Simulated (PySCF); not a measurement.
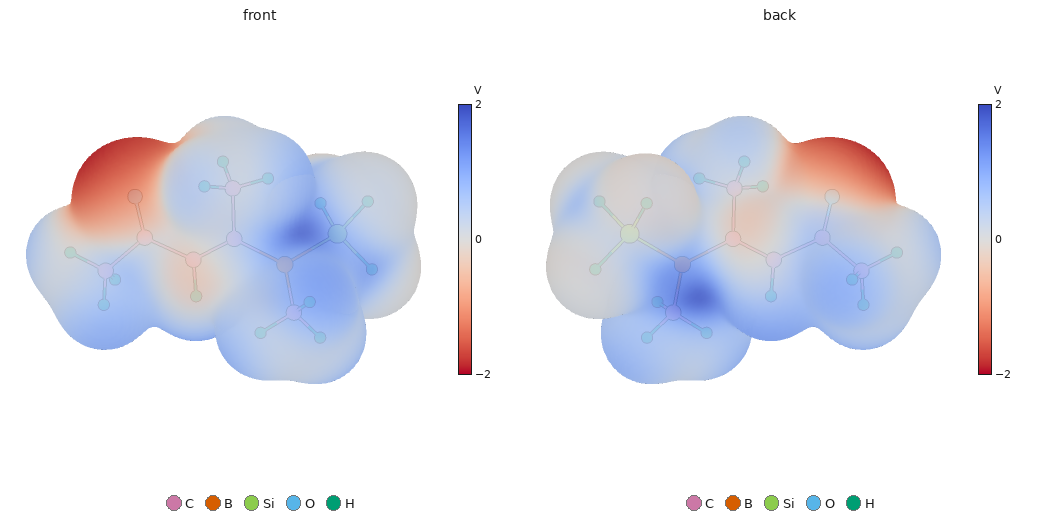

Figure 1: C$_{6}$H$_{13}$BOSi (SMILES CB([SiH3])/C(C)=C/C(C)=O). The electrostatic potential painted on the density surface at 0.002 e/bohr³, seen from the front and from behind; the colour scale runs from red (negative) to blue (positive).

Geometry: GFN2-xTB.

Level of theory: PBE0/pcSseg-1, SCF density, gas phase, non-relativistic (PySCF 2.14.0).

Input file:

```
{"job": {"kind": "nmr", "xc": "PBE0", "basis": "pcSseg-1"}, "charge": 0, "multiplicity": 1}
C     -1.863211    -0.868461    -1.775401
B     -1.486024    -0.153082    -0.425718
Si    -2.819902     0.122174     1.002669
C     -0.056821     0.416383    -0.234097
C      0.070324     1.903334    -0.079059
C      1.023304    -0.391904    -0.141516
C      2.395922     0.037385     0.113531
C      3.404668    -1.093994     0.110803
O      2.734067     1.189047     0.306304
H     -1.007131    -1.283372    -2.305646
H     -2.301164    -0.120383    -2.440484
H     -2.614724    -1.648964    -1.668834
H     -2.257681     0.269453     2.351552
H     -3.811475    -0.960340     1.098029
H     -3.601002     1.348088     0.759766
H     -0.879998     2.403079    -0.256999
H      0.821074     2.288763    -0.766395
H      0.418211     2.144207     0.924843
H      0.884384    -1.459516    -0.255811
H      3.165685    -1.798924     0.904981
H      4.405245    -0.699300     0.266421
H      3.365840    -1.624290    -0.838554
```

Run with:

```sh
OMP_NUM_THREADS=1 python probes_run.py task.json out
```

Q: Where is the surface potential most negative and most positive?

A: The most negative region (about −1.8 V, or −42 kcal/mol for a unit charge) lies over O9, the most positive (about +1.6 V, or +37 kcal/mol for a unit charge) over B2. O9 is a likely acceptor of a hydrogen bond.

The PBE0/pcSseg-1 NMR shielding run behind this (22 atoms in its input) took 76 s of wall time on one thread of Arm Neoverse V1, with a peak memory of 1.1 GiB. The host was shared with other jobs.
